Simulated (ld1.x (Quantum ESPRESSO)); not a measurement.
## Ge: pseudopotential generation

- system: germanium (Ge, Z = 32), core [Ar] 3d10, reference valence 4s1.5 4p2.5, valence charge 4.
- method: RRKJ potential, PBE, fully relativistic, made with ld1.x (Quantum ESPRESSO) 7.5

### The input
```
 &input
   title='Ge', zed=32., rel=2, dft='PBE', iswitch=3,
   config='[Ar] 3d10 4s1.5 4p2.5', rel_dist='average',
   nld=3, rlderiv=2.65, eminld=-3.0, emaxld=5.0, deld=0.02
 /
 &inputp
   pseudotype=2, tm=.false., lloc=0,
   nlcc=.false.,
   file_pseudopw='Ge.UPF', file_wfcaegen='ae.wfc', file_wfcncgen='nc.wfc', file_beta='beta', file_chi='chi'
 /
2
4P  2  1   2.50   0.00  2.45  2.45  0.0
4S  1  0   1.50   0.00  1.90  1.90  0.0
 &test
   configts(1)='4s1.5 4p2.5'
 /
```

Hardware: 1 CPU thread, shared host.

Command:
```bash
ld1.x < Ge.in > Ge.out
```

### The program's output
```
     Program LD1 v.7.5
     --------------------------- All-electron run ----------------------------

     Ge
     dirac relativistic calculation

     atomic number is 32.00
     dft =PBE   lsd =0 sic =0 latt =0  beta=0.20 tr2=1.0E-14
     Exchange-correlation= PBE
                           (   1   4   3   4   0   0   0)
     mesh =1207 r(mesh) = 100.41023 a.u. xmin = -7.00 dx = 0.01250
     1 Ry =  13.60569312 eV, c = 137.03599908

     n l j   nl                  e(Ry)          e(Ha)          e(eV)
     Spin orbit split results
     1 0 0.5 1S 1( 2.00)      -805.4583      -402.7291    -10958.8181
     2 0 0.5 2S 1( 2.00)      -100.8489       -50.4245     -1372.1193
     2 1 0.5 2P 1( 2.00)       -89.7080       -44.8540     -1220.5390
     2 1 1.5 2P 1( 4.00)       -87.3653       -43.6827     -1188.6659
     3 0 0.5 3S 1( 2.00)       -12.4468        -6.2234      -169.3478
     3 1 0.5 3P 1( 2.00)        -8.7742        -4.3871      -119.3791
     3 1 1.5 3P 1( 4.00)        -8.4599        -4.2300      -115.1029
     3 2 1.5 3D 1( 4.00)        -2.2447        -1.1223       -30.5402
     3 2 2.5 3D 1( 6.00)        -2.2016        -1.1008       -29.9546
     4 0 0.5 4S 1( 1.50)        -0.8982        -0.4491       -12.2205
     4 1 0.5 4P 1( 0.83)        -0.3220        -0.1610        -4.3805
     4 1 1.5 4P 1( 1.67)        -0.3076        -0.1538        -4.1846
     Averaged results
     1 0     1S 1( 2.00)      -805.4583      -402.7291    -10958.8181
     2 0     2S 1( 2.00)      -100.8489       -50.4245     -1372.1193
     2 1     2P 1( 6.00)       -88.1462       -44.0731     -1199.2902
     3 0     3S 1( 2.00)       -12.4468        -6.2234      -169.3478
     3 1     3P 1( 6.00)        -8.5647        -4.2823      -116.5283
     3 2     3D 1(10.00)        -2.2188        -1.1094       -30.1888
     4 0     4S 1( 1.50)        -0.8982        -0.4491       -12.2205
     4 1     4P 1( 2.50)        -0.3124        -0.1562        -4.2499

     final scf error:  8.1E-15 reached in  30 iterations

     Etot =   -4197.578778 Ry,   -2098.789389 Ha,  -57110.968714 eV

     Ekin =    4286.503873 Ry,    2143.251937 Ha,   58320.856270 eV
     Encl =  -10128.284144 Ry,   -5064.142072 Ha, -137802.325929 eV
     Eh   =    1803.297522 Ry,     901.648761 Ha,   24535.112688 eV
     Exc  =    -159.096029 Ry,     -79.548014 Ha,   -2164.611743 eV

     normalization and overlap integrals

     s(1S/1S) =  1.000000  <r> =   0.0470  <r2> =    0.0030  r(max) =   0.0309
     s(2S/2S) =  1.000000  <r> =   0.2098  <r2> =    0.0520  r(max) =   0.1754
     s(2P/2P) =  1.000000  <r> =   0.1812  <r2> =    0.0403  r(max) =   0.1401
     s(2P/2P) =  1.000000  <r> =   0.1848  <r2> =    0.0418  r(max) =   0.1418
     s(3S/3S) =  1.000000  <r> =   0.6241  <r2> =    0.4494  r(max) =   0.5402
     s(3P/3P) =  1.000000  <r> =   0.6397  <r2> =    0.4820  r(max) =   0.5402
     s(3P/3P) =  1.000000  <r> =   0.6504  <r2> =    0.4982  r(max) =   0.5470
     s(3D/3D) =  1.000000  <r> =   0.7322  <r2> =    0.6877  r(max) =   0.5012
     s(3D/3D) =  1.000000  <r> =   0.7375  <r2> =    0.6981  r(max) =   0.5075
     s(4S/4S) =  1.000000  <r> =   2.0999  <r2> =    5.0983  r(max) =   1.7277
     s(4P/4P) =  1.000000  <r> =   2.8015  <r2> =    9.3560  r(max) =   2.1636
     s(4P/4P) =  1.000000  <r> =   2.8577  <r2> =    9.7384  r(max) =   2.1908

     ------------------------ End of All-electron run ------------------------

     --------------------- Generating NC pseudopotential ---------------------

      Generating local pot.: lloc=0, matching radius rcloc =   1.9000

     Fully relativistic calculation: |psi|^2

     Wfc 4P LC norm =  0.99996267 SC norm =  0.00003716 missing  0.00000018

     Wfc 4P LC norm =  0.99996405 SC norm =  0.00003188 missing  0.00000407

      Wfc   4P  rcut= 2.421  Estimated cut-off energy=       29.83 Ry
      This function has    0 nodes for 0 < r <    2.421
           1        1208        1207   100.41023027141367

 %%%%%%%%%%%%%%%%%%%%%%%%%%%%%%%%%%%%%%%%%%%%%%%%%%%%%%%%%%%%%%%%%%%%%%%%%%%%%%
     Error in routine compute_chi (1):
     n is too large
 %%%%%%%%%%%%%%%%%%%%%%%%%%%%%%%%%%%%%%%%%%%%%%%%%%%%%%%%%%%%%%%%%%%%%%%%%%%%%%

     stopping ...
```

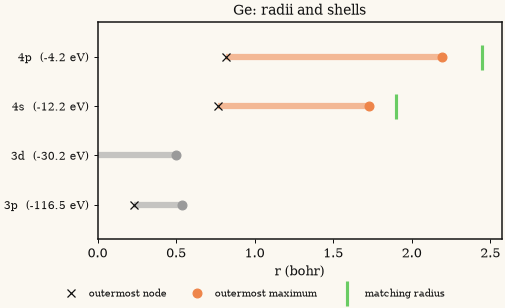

**Figure 1.** Outer shells of the all-electron reference atom: each bar runs from the outermost node (or the nucleus) to the outermost maximum of u(r); the tick is the radius chosen for the pseudo-wave. Shells without a tick have no pseudo-wave of their own. Levels, nodes and maxima are from ld1.x, scalar-relativistic.

- Radii against the shells: 4s: 1.90 bohr, outside the maximum; 4p: 2.45 bohr, outside the maximum.

### What the run reported

```tsv
quantity	value
outcome	ended with an error
wall time	0.57 s
```

### What went wrong

The generator stopped with the message “compute_chi: n is too large”. In words: the routine that builds χ = (ε − T − V_loc)φ ran off the radial mesh.
